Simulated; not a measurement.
H5OPSi2

The calculation's input:

```
crystal:
  periodic: [false, false, false]
  atoms:
    - {symbol: O, position_ang: [-1.249943, 0.120909, -0.346245]}
    - {symbol: P, position_ang: [1.505519, 0.030303, 0.698686]}
    - {symbol: Si, position_ang: [0.035244, 1.185996, -0.646870]}
    - {symbol: Si, position_ang: [-0.554663, -1.000761, 0.719094]}
    - {symbol: H, position_ang: [0.400435, 1.239825, -2.088499]}
    - {symbol: H, position_ang: [-0.277750, 2.555580, -0.158133]}
    - {symbol: H, position_ang: [1.947923, -0.774845, -0.399201]}
    - {symbol: H, position_ang: [-0.577767, -2.386288, 0.176565]}
    - {symbol: H, position_ang: [-1.229008, -0.970720, 2.044593]}
basis:
  gaussian:
    orbitals: def2-TZVPD
hamiltonian:
  xc: pbe0
output: {forces: true, orbitals: {seedname: orbitals}}
```

Command:

```sh
dft run input.yaml --threads 2 --pin off --max-ram 4350MiB --events-out events.jsonl --progress --plain --runs-dir runs
```

Geometry: B3LYP-D3(BJ)/def2-SVP.

Theory: isolated molecule in a Gaussian basis; Kohn-Sham density functional theory, functional PBE0.

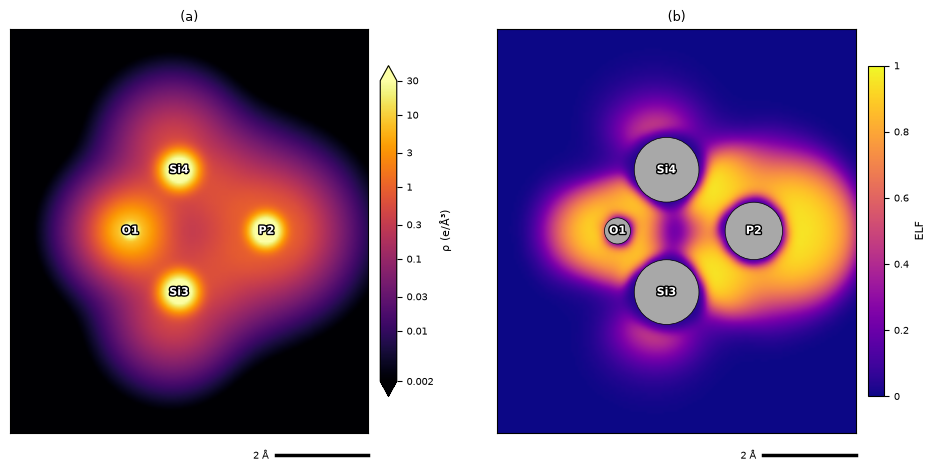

Figure 1. (a) total electron density; (b) ELF on the plane of atoms Si3, O1 and Si4. Grey discs cover the atomic cores in the ELF map.

Question: Read the bonding off the picture.

Answer: The section cuts through O, P and Si sites.
Si–O (1.70 Å): the density is about 1.1 e/Å³ at the midpoint; the ELF peaks at about 0.85 between the atoms, as expected for a polar covalent bond.
Si–P (2.30 Å): ρ at the midpoint is about 0.67 e/Å³; the ELF peaks at about 0.95 between the atoms: a shared electron pair.
The ELF also peaks beside O1 and P2, away from the bonds: lone-pair regions.

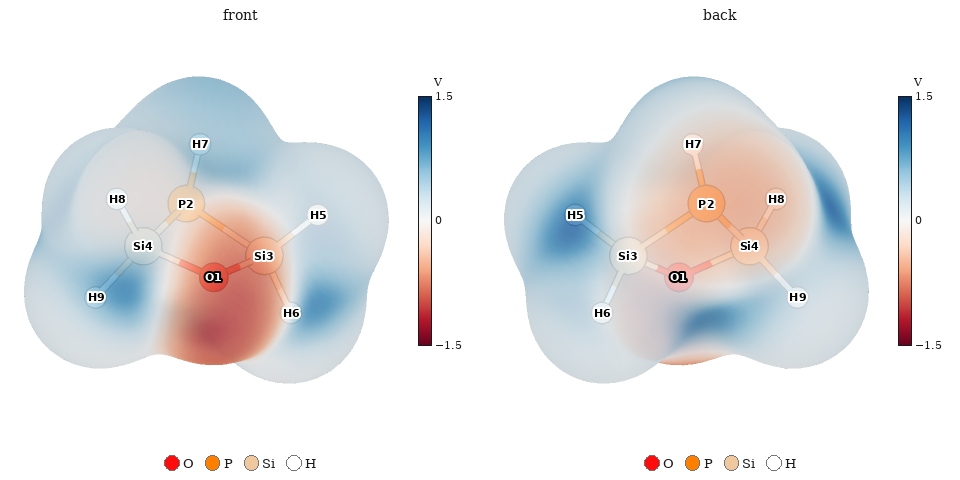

Figure 2. The electrostatic potential painted on the density surface at 0.001 e/bohr³, seen from the front and from behind; the colour scale runs from red (negative) to blue (positive).

Question: Describe the electrostatic potential map.

Answer: The most negative region (about −1.0 V, or −23 kcal/mol for a unit charge) lies over O1, the most positive (about +1.1 V, or +25 kcal/mol for a unit charge) over Si3 and Si4. O1 is a likely acceptor of a hydrogen bond.

Question: How polar is the molecule by this calculation?

Answer: Its dipole moment is 0.48 D.

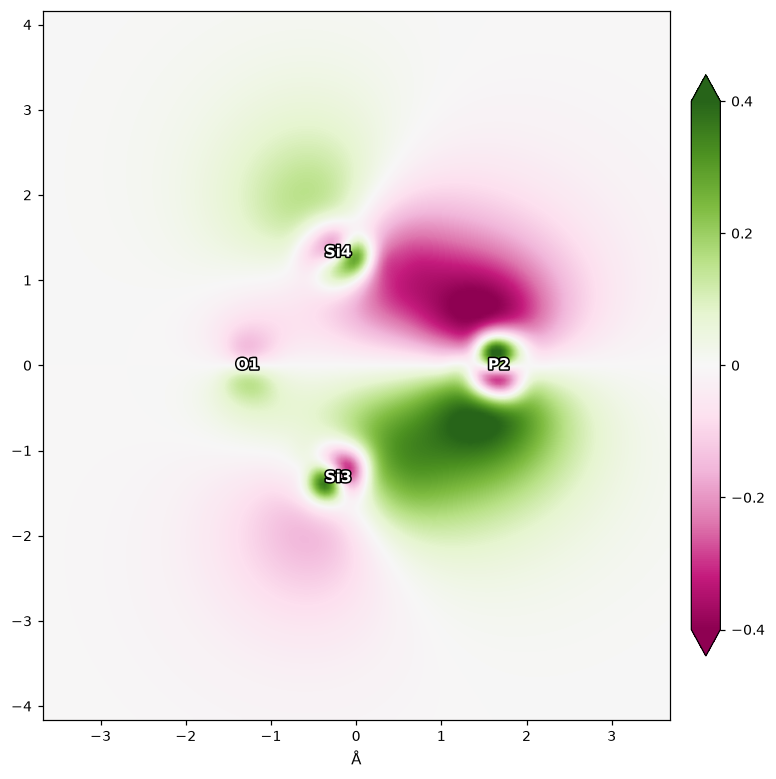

Figure 3. The HOMO−1 on the plane of atoms O1, Si4 and P2 (values in Å⁻³ᐟ²; the overall sign is arbitrary).

Question: What is the character of this orbital?

Answer: By Hirshfeld shares it lies mainly on P2 (about 45 %), Si3 (about 20 %) and Si4 (about 20 %). Its energy is −8.17 eV.

The run behind this (9 atoms in its input) took 12 s of wall time on 2 threads of AMD EPYC (Zen 3). The host was shared, and the program was a development build.
